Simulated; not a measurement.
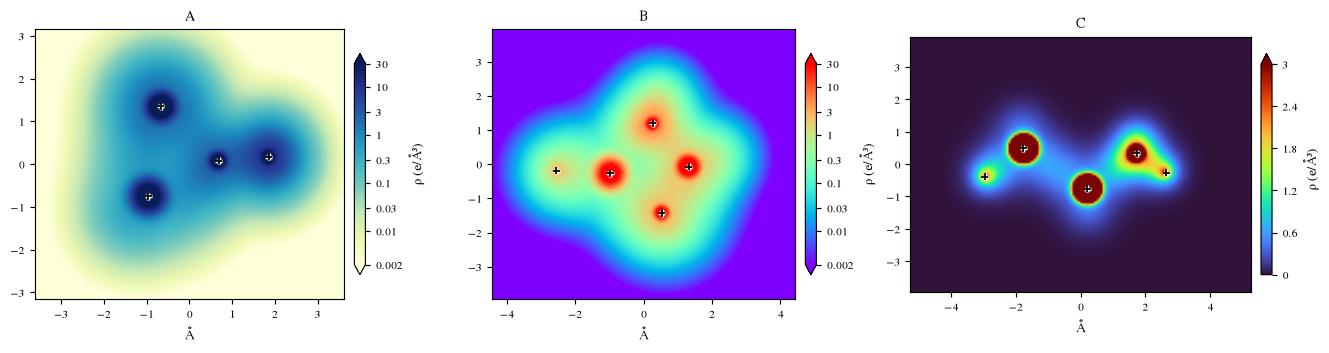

The total electron density of 3 systems, each on a plane through atoms (crosses mark nuclei in the plane).

Theory: RKS PBE0-D4/def2-TZVPP.

System 1: CH2OSSi (SMILES O=C1[SiH2]S1), the plane of atoms O1, C2 and S4. Geometry: PBE0-D4/def2-TZVP.

```yaml
atoms:
  - { symbol: O, position_ang: [-0.6437, -2.0924, 0.5256] }
  - { symbol: C, position_ang: [-0.4466, -0.9877, 0.1608] }
  - { symbol: Si, position_ang: [0.4336, 0.6206, -0.0075] }
  - { symbol: S, position_ang: [-1.4190, 0.1521, -0.9343] }
  - { symbol: H, position_ang: [1.6406, 0.7206, -0.8582] }
  - { symbol: H, position_ang: [0.4351, 1.5868, 1.1137] }
```

System 2: CH8Si2···H2, the plane of atoms Si1, C7 and H13. The product side of a reaction path; geometry: PBE0-D4/def2-TZVP.

| atom | x (Å) | y (Å) | z (Å) |
| --- | --- | --- | --- |
| Si | -0.7946 | 0.7145 | 0.1887 |
| H | 0.1102 | -2.8330 | -0.2518 |
| H | -1.8781 | -0.2671 | 0.4778 |
| H | -1.3213 | 2.0695 | 0.5199 |
| Si | 1.0262 | 0.2680 | 1.5905 |
| H | -0.5260 | -2.9552 | -0.6226 |
| C | -0.3095 | 0.6362 | -1.6223 |
| H | 2.1125 | 1.2618 | 1.3634 |
| H | 1.5835 | -1.0868 | 1.3202 |
| H | 0.6267 | 0.3305 | 3.0228 |
| H | 0.0661 | -0.3561 | -1.8803 |
| H | 0.4728 | 1.3650 | -1.8451 |
| H | -1.1686 | 0.8528 | -2.2611 |

System 3: CH4AlNS, the plane of atoms C1, Al3 and N2. Geometry: PBE0-D4/def2-TZVP.

```yaml
atoms:
  - { symbol: C, position_ang: [-1.4084, -0.6291, -0.6123] }
  - { symbol: N, position_ang: [0.7539, 0.3481, 0.5297] }
  - { symbol: Al, position_ang: [0.0148, -1.4183, 0.3602] }
  - { symbol: S, position_ang: [-0.5564, 0.6778, -0.4167] }
  - { symbol: H, position_ang: [0.0064, 1.4003, -1.4633] }
  - { symbol: H, position_ang: [-1.1022, 1.8025, 0.1667] }
  - { symbol: H, position_ang: [1.6221, 0.8577, 0.3939] }
  - { symbol: H, position_ang: [0.6069, -2.7552, 0.9415] }
```

> Which map belongs to which system?

Panel A is system 1, CH2OSSi: the plane holds O, C, Si and S. C–O (1.18 Å): ρ is about 3.6 e/Å³ halfway. Panel B is system 3, CH4AlNS: the plane holds C, N, Al, S and H. C–S (1.57 Å): ρ is about 1.8 e/Å³ halfway. Panel C is system 2, CH8Si2···H2: the plane holds Si, C and H. C–Si (1.88 Å): ρ at the midpoint is about 0.95 e/Å³.

Run times: 3 timed runs behind this (PBE0-D4/def2-TZVPP; inputs of 6 to 13 atoms) took 2.3 to 2.4 s of wall time each, on 2 to 4 threads of various AMD EPYC, Arm Neoverse and Intel Xeon processors. Launch command of the longest: `dft run in.yaml --threads 4 --pin off --events-out ev --progress --plain --max-ram 9574MiB`. The hosts were shared, and the program was a development build.
